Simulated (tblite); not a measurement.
**Saddle-point search, with input and output: C2H8B2N2**

- system: C2H8B2N2, SMILES C=CBNBN
- method: GFN2-xTB saddle search (eigenvector following) and harmonic vibrations, gas phase (tblite 0.8.0)

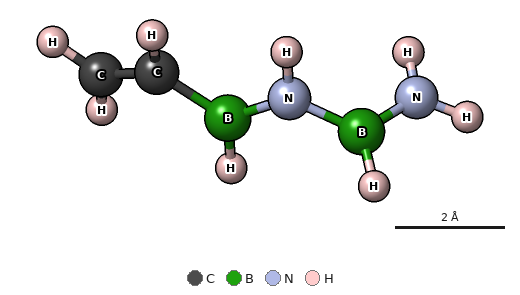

Fig. 1: The structure as given in the input (ball-and-stick view, seen at a tilt). Bond lengths as drawn: B–C 1.56 Å, B–H 1.17 Å, B–N 1.38 to 1.46 Å, C–C 1.33 Å, C–H 1.08 to 1.09 Å and H–N 1.01 Å.

Key numbers

- outcome: converged
- total energy: −454.4984 eV
- point group: C1
- hardware: 1 CPU thread, shared host
- wall time: 1.4 s
- peak memory: 0.19 GiB

Input
```
{"job": {"xc": "GFN2-xTB", "basis": "xTB", "kind": "saddle"}, "charge": 0, "multiplicity": 1}
C     -2.975485    -0.333621    -0.486292
C     -1.906822    -0.205908     0.291847
B     -0.440628    -0.521098    -0.148247
N      0.621666    -0.032920     0.599341
B      2.052958    -0.164135     0.333359
N      2.744379     0.917791    -0.183965
H     -2.885132    -0.678450    -1.504487
H     -3.977305    -0.096494    -0.157331
H     -2.073928     0.153962     1.305156
H     -0.207984    -1.138274    -1.119201
H      0.395244     0.575854     1.373939
H      2.634271    -1.159421     0.555650
H      3.724445     0.905315    -0.406991
H      2.294322     1.777402    -0.452780
```

The first line tells a small driver script what to run in tblite; the rest is the geometry in Å.

Launched with:
```bash
OMP_NUM_THREADS=1 python <driver script> task.json out
```

What the program printed
```
step      E/eV     max force
  0    -454.50803   0.0566
  1    -454.50108   0.1363
  2    -454.50556   0.0437
  3    -454.50194   0.0671
  4    -454.49953   0.0751
  5    -454.49812   0.0986
  6    -454.49814   0.0544
  7    -454.49832   0.0272
  8    -454.49835   0.0054
  9    -454.49835   0.0024
lowest wavenumbers (cm-1): -219.4 61.3 119.5 137.4 292.7 357.8
```

Trajectory as extended XYZ (Å, eV, eV/Å), 10 frames, from step=0 to step=9
```
14
Properties=species:S:1:pos:R:3:forces:R:3 step=0 energy=-454.50803
C    -2.9755   -0.3336   -0.4863    0.0060  -0.0010   0.0130
C    -1.9068   -0.2059    0.2918    0.0040  -0.0010   0.0020
B    -0.4406   -0.5211   -0.1482    0.0100  -0.0190  -0.0020
N     0.6217   -0.0329    0.5993    0.0100   0.0140  -0.0220
B     2.0530   -0.1641    0.3334    0.0120   0.0130   0.0020
N     2.7444    0.9178   -0.1840    0.0140   0.0200   0.0070
H    -2.8851   -0.6785   -1.5045   -0.0140  -0.0070   0.0060
H    -3.9773   -0.0965   -0.1573   -0.0120  -0.0020  -0.0140
H    -2.0739    0.1540    1.3052   -0.0090   0.0240  -0.0030
H    -0.2080   -1.1383   -1.1192   -0.0170  -0.0530   0.0100
H     0.3952    0.5759    1.3739    0.0110   0.0140  -0.0100
H     2.6343   -1.1594    0.5557   -0.0280  -0.0270  -0.0380
H     3.7244    0.9053   -0.4070    0.0140  -0.0010   0.0070
H     2.2943    1.7774   -0.4528   -0.0010   0.0260   0.0410
14
Properties=species:S:1:pos:R:3:forces:R:3 step=1 energy=-454.50108
C    -2.9825   -0.3535   -0.4792    0.0500   0.0020   0.0270
C    -1.9041   -0.1760    0.2778   -0.0500  -0.0070  -0.0300
B    -0.4390   -0.4808   -0.1747    0.0290   0.0000   0.0140
N     0.6242   -0.0406    0.6013   -0.0350   0.0570   0.0580
B     2.0601   -0.1686    0.3461   -0.0010   0.0030  -0.0020
N     2.7448    0.9076   -0.1901    0.0060   0.0080   0.0070
H    -2.9018   -0.7361   -1.4854   -0.0010   0.0030   0.0300
H    -3.9849   -0.1254   -0.1450   -0.0010   0.0000  -0.0040
H    -2.0643    0.2189    1.2801   -0.0060   0.0030  -0.0250
H    -0.2121   -1.0553   -1.1748   -0.0080  -0.0120   0.0350
H     0.4000    0.5045    1.4267    0.0240  -0.0620  -0.1190
H     2.6461   -1.1558    0.5957   -0.0190  -0.0050  -0.0260
H     3.7260    0.9004   -0.4097    0.0060   0.0000   0.0060
H     2.2875    1.7607   -0.4688    0.0060   0.0090   0.0260
14
Properties=species:S:1:pos:R:3:forces:R:3 step=2 energy=-454.50556
C    -2.9769   -0.3392   -0.4837   -0.0100  -0.0040   0.0000
C    -1.9046   -0.1930    0.2858    0.0130   0.0030   0.0100
B    -0.4393   -0.5095   -0.1577   -0.0030  -0.0150  -0.0010
N     0.6239   -0.0403    0.5998    0.0130  -0.0010  -0.0280
B     2.0572   -0.1667    0.3380    0.0050   0.0060  -0.0050
N     2.7423    0.9159   -0.1858    0.0090   0.0120   0.0100
H    -2.8913   -0.7025   -1.4957   -0.0080  -0.0100   0.0010
H    -3.9787   -0.1014   -0.1546   -0.0070   0.0010  -0.0070
H    -2.0689    0.1857    1.2928   -0.0030   0.0160   0.0010
H    -0.2111   -1.1131   -1.1382   -0.0100  -0.0410   0.0040
H     0.3981    0.5415    1.3942    0.0020   0.0340   0.0080
H     2.6415   -1.1582    0.5699   -0.0170  -0.0200  -0.0350
H     3.7225    0.9092   -0.4093    0.0090   0.0000   0.0090
H     2.2854    1.7718   -0.4556    0.0060   0.0190   0.0330
14
Properties=species:S:1:pos:R:3:forces:R:3 step=3 energy=-454.50194
C    -2.9808   -0.3506   -0.4797    0.0210  -0.0010   0.0120
C    -1.9034   -0.1764    0.2781   -0.0220  -0.0030  -0.0120
B    -0.4386   -0.4867   -0.1721    0.0110  -0.0040   0.0080
N     0.6251   -0.0439    0.6010   -0.0150   0.0280   0.0260
B     2.0607   -0.1690    0.3447   -0.0020   0.0000  -0.0050
N     2.7427    0.9102   -0.1893    0.0060   0.0060   0.0090
H    -2.9001   -0.7354   -1.4846   -0.0020  -0.0040   0.0160
H    -3.9830   -0.1175   -0.1480   -0.0020   0.0010  -0.0020
H    -2.0639    0.2219    1.2787   -0.0030   0.0060  -0.0120
H    -0.2130   -1.0662   -1.1688   -0.0050  -0.0170   0.0200
H     0.4006    0.5013    1.4240    0.0120  -0.0160  -0.0640
H     2.6476   -1.1561    0.5913   -0.0130  -0.0080  -0.0270
H     3.7234    0.9058   -0.4108    0.0060   0.0010   0.0080
H     2.2826    1.7628   -0.4644    0.0070   0.0110   0.0240
14
Properties=species:S:1:pos:R:3:forces:R:3 step=4 energy=-454.49953
C    -2.9855   -0.3622   -0.4745    0.0340   0.0030   0.0240
C    -1.9033   -0.1635    0.2712   -0.0360  -0.0070  -0.0290
B    -0.4383   -0.4625   -0.1869    0.0160  -0.0010   0.0080
N     0.6249   -0.0429    0.5995   -0.0210   0.0310   0.0270
B     2.0625   -0.1700    0.3513   -0.0040  -0.0030  -0.0040
N     2.7462    0.9032   -0.1919    0.0040   0.0030   0.0070
H    -2.9089   -0.7597   -1.4747    0.0020  -0.0040   0.0110
H    -3.9881   -0.1394   -0.1367    0.0050   0.0020   0.0010
H    -2.0606    0.2450    1.2679   -0.0030   0.0050  -0.0070
H    -0.2134   -1.0184   -1.1979   -0.0040  -0.0050   0.0290
H     0.4003    0.4727    1.4417    0.0110  -0.0300  -0.0680
H     2.6492   -1.1534    0.6145   -0.0120   0.0000  -0.0210
H     3.7281    0.8975   -0.4083    0.0030   0.0010   0.0050
H     2.2869    1.7536   -0.4754    0.0070   0.0060   0.0180
14
Properties=species:S:1:pos:R:3:forces:R:3 step=5 energy=-454.49812
C    -2.9890   -0.3736   -0.4695    0.0320   0.0030   0.0240
C    -1.9035   -0.1514    0.2648   -0.0360  -0.0060  -0.0300
B    -0.4383   -0.4379   -0.2008    0.0150   0.0010   0.0070
N     0.6242   -0.0409    0.5979   -0.0230   0.0410   0.0490
B     2.0635   -0.1703    0.3573   -0.0040  -0.0030  -0.0020
N     2.7496    0.8960   -0.1954    0.0020   0.0010   0.0040
H    -2.9154   -0.7834   -1.4648    0.0030  -0.0010   0.0100
H    -3.9919   -0.1609   -0.1258    0.0070   0.0010   0.0000
H    -2.0586    0.2668    1.2580   -0.0020   0.0010  -0.0070
H    -0.2133   -0.9694   -1.2250   -0.0030   0.0030   0.0300
H     0.3986    0.4422    1.4596    0.0140  -0.0480  -0.0850
H     2.6494   -1.1497    0.6377   -0.0100   0.0060  -0.0120
H     3.7328    0.8881   -0.4065    0.0010   0.0000   0.0030
H     2.2921    1.7445   -0.4875    0.0060   0.0000   0.0100
14
Properties=species:S:1:pos:R:3:forces:R:3 step=6 energy=-454.49814
C    -2.9924   -0.3885   -0.4628    0.0260   0.0030   0.0160
C    -1.9045   -0.1361    0.2576   -0.0280  -0.0050  -0.0200
B    -0.4392   -0.4110   -0.2146    0.0080   0.0020   0.0040
N     0.6231   -0.0366    0.5944   -0.0130   0.0210   0.0290
B     2.0631   -0.1710    0.3603   -0.0030  -0.0010  -0.0010
N     2.7552    0.8893   -0.1957    0.0010   0.0000   0.0010
H    -2.9210   -0.8162   -1.4508    0.0020   0.0020   0.0090
H    -3.9955   -0.1855   -0.1140    0.0050   0.0000   0.0010
H    -2.0578    0.2969    1.2447   -0.0020  -0.0010  -0.0070
H    -0.2145   -0.9193   -1.2500   -0.0010   0.0040   0.0140
H     0.3966    0.4118    1.4733    0.0080  -0.0280  -0.0460
H     2.6450   -1.1497    0.6511   -0.0040   0.0030  -0.0030
H     3.7394    0.8769   -0.4020   -0.0010   0.0000   0.0010
H     2.3025    1.7391   -0.4913    0.0020  -0.0010   0.0030
14
Properties=species:S:1:pos:R:3:forces:R:3 step=7 energy=-454.49832
C    -2.9947   -0.3987   -0.4580    0.0220   0.0030   0.0110
C    -1.9054   -0.1263    0.2529   -0.0230  -0.0040  -0.0140
B    -0.4403   -0.3966   -0.2223    0.0020   0.0010   0.0010
N     0.6222   -0.0331    0.5908   -0.0040   0.0050   0.0060
B     2.0621   -0.1721    0.3592    0.0000   0.0010  -0.0010
N     2.7602    0.8866   -0.1922    0.0000   0.0000   0.0000
H    -2.9246   -0.8402   -1.4400    0.0020   0.0040   0.0100
H    -3.9976   -0.2005   -0.1063    0.0020   0.0000   0.0010
H    -2.0576    0.3188    1.2349   -0.0020  -0.0030  -0.0070
H    -0.2162   -0.8945   -1.2625    0.0000   0.0020   0.0030
H     0.3957    0.4004    1.4759    0.0010  -0.0080  -0.0100
H     2.6393   -1.1537    0.6493    0.0000   0.0000   0.0000
H     3.7448    0.8703   -0.3961   -0.0010   0.0000   0.0000
H     2.3122    1.7396   -0.4855    0.0010  -0.0010   0.0000
14
Properties=species:S:1:pos:R:3:forces:R:3 step=8 energy=-454.49835
C    -2.9952   -0.4018   -0.4563    0.0050   0.0000   0.0020
C    -1.9059   -0.1234    0.2514   -0.0050   0.0000  -0.0020
B    -0.4409   -0.3938   -0.2241    0.0000   0.0000   0.0000
N     0.6219   -0.0318    0.5892    0.0010  -0.0010  -0.0030
B     2.0615   -0.1727    0.3576    0.0010   0.0010   0.0000
N     2.7619    0.8865   -0.1898   -0.0010   0.0000   0.0000
H    -2.9251   -0.8482   -1.4359    0.0000   0.0010   0.0030
H    -3.9980   -0.2041   -0.1042    0.0000   0.0000   0.0000
H    -2.0579    0.3261    1.2313    0.0000  -0.0010  -0.0020
H    -0.2171   -0.8906   -1.2646    0.0000  -0.0010  -0.0010
H     0.3955    0.4001    1.4747   -0.0010   0.0020   0.0040
H     2.6366   -1.1564    0.6445    0.0000   0.0000   0.0000
H     3.7466    0.8688   -0.3934    0.0000   0.0000   0.0000
H     2.3160    1.7414   -0.4805    0.0000  -0.0010   0.0000
14
Properties=species:S:1:pos:R:3:forces:R:3 step=9 energy=-454.49835
C    -2.9955   -0.4040   -0.4551    0.0020   0.0000   0.0010
C    -1.9059   -0.1208    0.2501   -0.0020  -0.0010  -0.0010
B    -0.4411   -0.3914   -0.2257    0.0010   0.0000   0.0010
N     0.6218   -0.0317    0.5885   -0.0010   0.0000   0.0010
B     2.0614   -0.1734    0.3570    0.0000   0.0000   0.0000
N     2.7627    0.8862   -0.1884    0.0000   0.0000   0.0000
H    -2.9258   -0.8542   -1.4330    0.0000   0.0000   0.0010
H    -3.9983   -0.2065   -0.1027    0.0000   0.0000   0.0000
H    -2.0577    0.3322    1.2283    0.0000   0.0000  -0.0010
H    -0.2175   -0.8868   -1.2669    0.0000   0.0000   0.0000
H     0.3956    0.3983    1.4752    0.0000   0.0000  -0.0020
H     2.6357   -1.1581    0.6423    0.0000   0.0000   0.0000
H     3.7473    0.8682   -0.3919    0.0000   0.0000   0.0000
H     2.3173    1.7419   -0.4777    0.0000   0.0000   0.0000
```

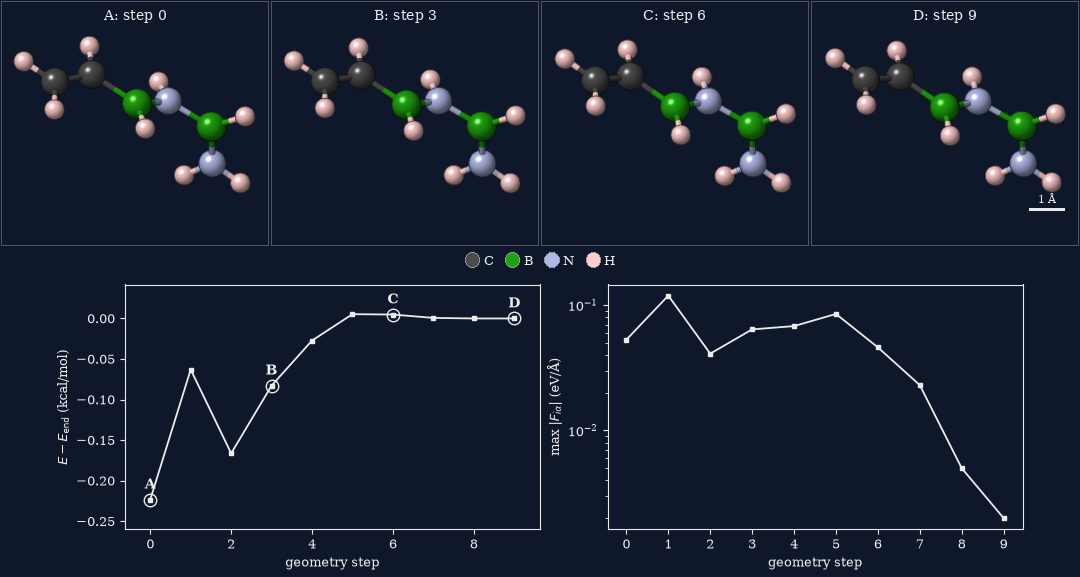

Fig. 2: Frames of the saddle-point search (ball-and-stick view, seen at a tilt) above the curves, on which the letters mark them (steps are counted from 0).

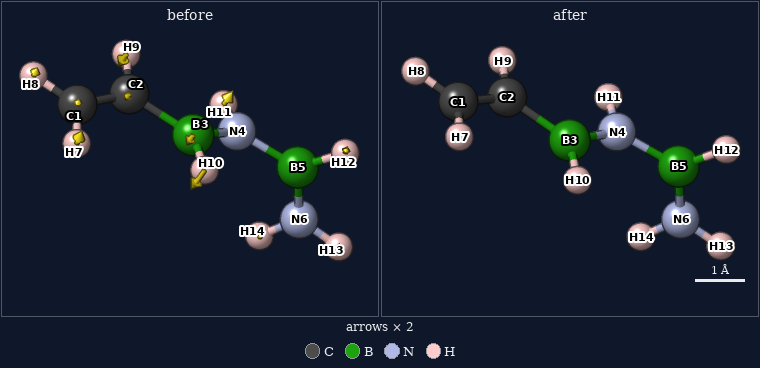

Fig. 3: Before (left) and after (right) the saddle-point search, at one scale (ball-and-stick view, seen at a tilt). The yellow arrows give the displacements, magnified 2 times. Over 9 geometry steps the energy rises by 0.22 kcal/mol. The largest force component goes from 0.053 to 0.002 eV/Å. The atom that moves furthest after the best rigid fit is H10 (0.29 Å). By element the largest moves are H 0.29 Å, B 0.15 Å, C 0.09 Å, N 0.04 Å. (Atoms are counted from 1 in the order of the input.)

Hardware used: one thread of Intel Xeon 6975P-C. The machine was shared with other jobs.
